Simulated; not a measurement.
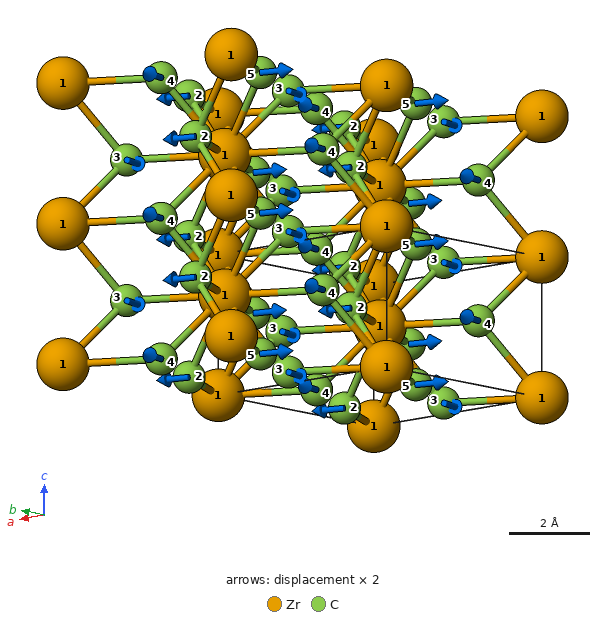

A relaxation of solid ZrC4 (a generated structure, set up in I4/m) (coarse preliminary run). The starting structure is drawn; blue arrows show the displacements (the part carried along by the change of the cell is left out), 2 times their true length.

A ball-and-stick model of the conventional cell (2 times the calculation's cell), repeated 1 × 2 × 2 with one cell outlined, seen from a free direction. Lengths and directions refer to the drawn axes.

The calculation used an electronic-structure code, DFT PBE, scalar-relativistic, plane waves, PAW. (plane-wave cutoff 420 eV; k-point mesh 6 × 6 × 6; occupations gaussian; smearing width 0.1 eV; no spin polarisation; cell and atoms relaxed; force threshold 0.04 eV/Å; at most 70 steps)

### Which element moves most?

Carbon: up to 0.48 Å, against 0.00 Å for zirconium.

### Describe the change and its energy.

The largest moves relative to the cell, 0.48 Å, are those of C2, C3, C4 and C5. C5 goes along [−3 −1 0]. Zr stays in place. The volume changes by −17.7 %, with a = b 5.774 → 5.360 Å (−7.2 %), c 3.608 → 3.445 Å (−4.5 %). Among the contacts that change: C2–C5 2.543 → 1.441 Å, C2–C3 2.547 → 2.001 Å, Zr1–C2 2.584 → 2.345 Å, Zr1–Zr1 3.608 → 3.445 Å. New near contacts form, among them: C2–C5 (2.54 → 1.44 Å), C3–C4 (2.54 → 1.44 Å). Bond angles that change, for instance: Zr1–C2–Zr1 88.9° → 78.0°, Zr1–C2–Zr1 119.8° → 109.7°. The space group stays I4/m (No. 87). Over 10 accepted moves (11 points after the start) the energy falls by 1162 meV per atom. Largest force component: 0.55 eV/Å at the start, 0.028 eV/Å at the end. Pressure: −27.49 GPa at the start and −0.03 GPa at the end. At 1 point the geometry stayed and the basis and grid were re-selected for the new cell (energy shift of 1.9 meV per atom at most each time).

The PBE cell relaxation behind this (5 atoms in its input) took 28 s on one thread of Arm Neoverse V2, with a peak memory of 0.34 GiB. Launch command: `dft run input.yaml --threads 1 --pin off --max-ram 2560MiB --backend cpu --events-out ev --progress --plain --runs-dir out`. The host was shared, and the program was a development build.
